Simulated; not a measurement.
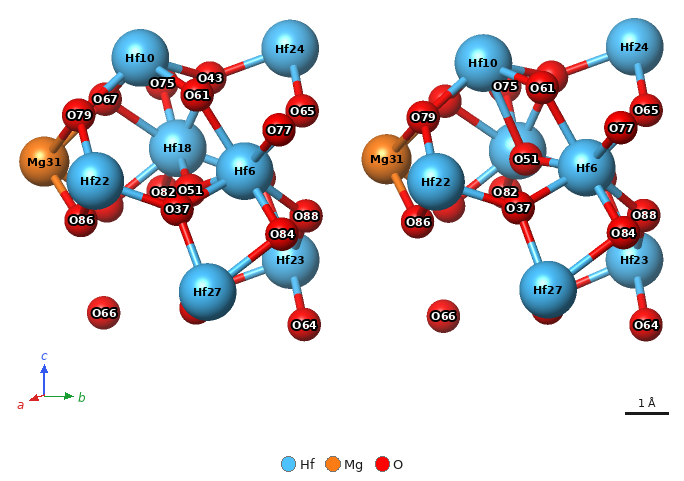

Two geometries of a defect cell of composition Hf30MgO64, drawn at one scale. One is the start of a relaxation, the other its converged end. A ball-and-stick model of the atoms within 4.2 Å of the atom that moves most (axes of the cell of the calculation (origin shifted)), seen slightly off an axis.

Theory: DFT, PBEsol, PAW, plane waves. (plane-wave cutoff 420 eV; k-point mesh 1 × 1 × 1; mesh shifted by (0.25, 0.25, 0.25); collinear spin; atoms relaxed in a fixed cell; force threshold 0.03 eV/Å; at most 80 steps)

Which one is relaxed?

Answer. The right one is the relaxed one. After 8 geometry steps the energy has fallen by 1.800 eV per cell of the calculation. The largest force component goes from 1.6 to 0.026 eV/Å. An O atom moves most: 0.76 Å roughly along +c. By element the largest moves are O 0.76 Å, Hf 0.12 Å, Mg 0.07 Å. The cell doesn't change. Some distances before and after: Hf–O 3.364 → 2.499 Å, Mg–O 2.185 → 2.096 Å, Mg–O 2.074 → 2.153 Å, Hf–O 2.257 → 2.187 Å. New bonds form, among them: Hf–O (3.36 → 2.50 Å). Bond angles that change, for instance: Hf–O–Hf 129.5° → 141.8°, Hf–O–Hf 125.6° → 121.5°, Hf–O–Hf 127.6° → 131.2°. The program noted that the starting moments weren't kept.

The PBEsol relaxation behind this (95 atoms in its input) took 16 s of wall time on one NVIDIA GB200 GPU, with 8 threads of Arm Neoverse V2. Launch command: `dft run in.yaml --threads 8 --pin off --max-ram 118750MiB --runs-dir r --events-out ev --progress --plain --backend cuda --devices 0, --max-vram 170GiB`. The host was shared, so the time is rough. The program was a development build.
